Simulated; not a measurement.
# States layer by layer in Y/Pt(100)

The density of states of Y/Pt(100), projected onto the atoms of each layer (PBE, 6 × 6 k-points in the plane). Symbols along the top name the layers, the dashed line is the Fermi level. The brightest or darkest 1 % of values share one colour.

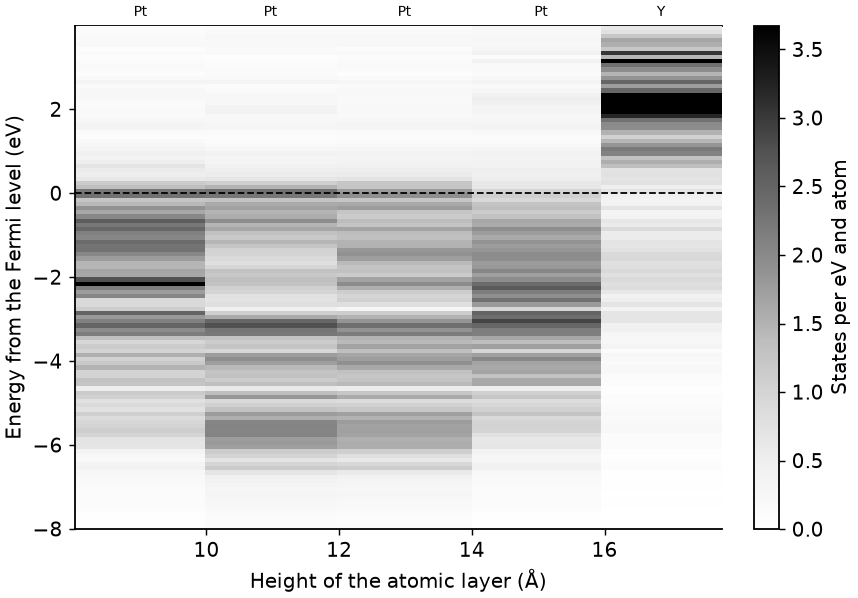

Within 1 eV of the Fermi level the Pt layer at 9.0 Å has the most states, 1.42 per eV and atom, and the Y layer at 16.9 Å (one atom a cell, where full layers have four) the fewest, 0.79. There is one Y atom to 30.7 Å² of surface. Y sits on the upper face alone, in hollows; whether it would rather sit elsewhere isn't told here. The lower face is bare. Spin–orbit coupling is left out.

Unless a measurement is named, the values are calculated.

Measured cost: 4.2 min on 4 threads of Intel Xeon 6975P-C (Granite Rapids), shared host (relaxation of atoms and DOS, PBE, YPt16, 17 atoms, k-mesh 6×6×1, cutoff 420 eV).
